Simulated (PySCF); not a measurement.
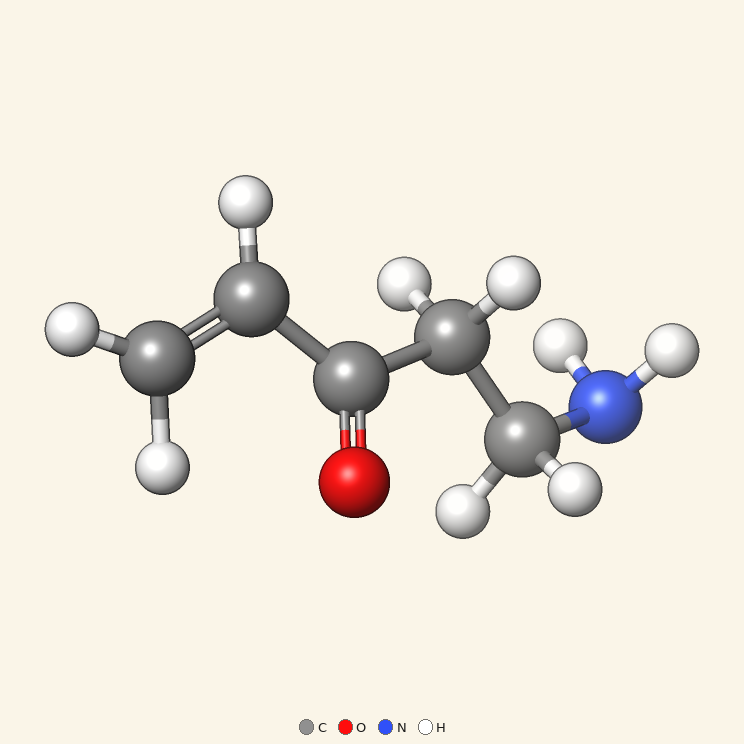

Geometry: a frame of a GFN2-xTB molecular-dynamics simulation, not a minimum. Properties computed with PBE0/pcSseg-1, gas phase (PySCF 2.14.0).

Predict the main results.

The species is C₅H₉NO (`C=CC(=O)CCN`).
- dipole moment: 3.61 D
- HOMO energy (Kohn–Sham orbital): −7.00 eV
- LUMO energy (Kohn–Sham orbital): −1.58 eV
- HOMO–LUMO gap: 5.41 eV

The PBE0/pcSseg-1 NMR shielding run behind this (16 atoms in its input) needed 62 s of wall time on one thread (processor not recorded).
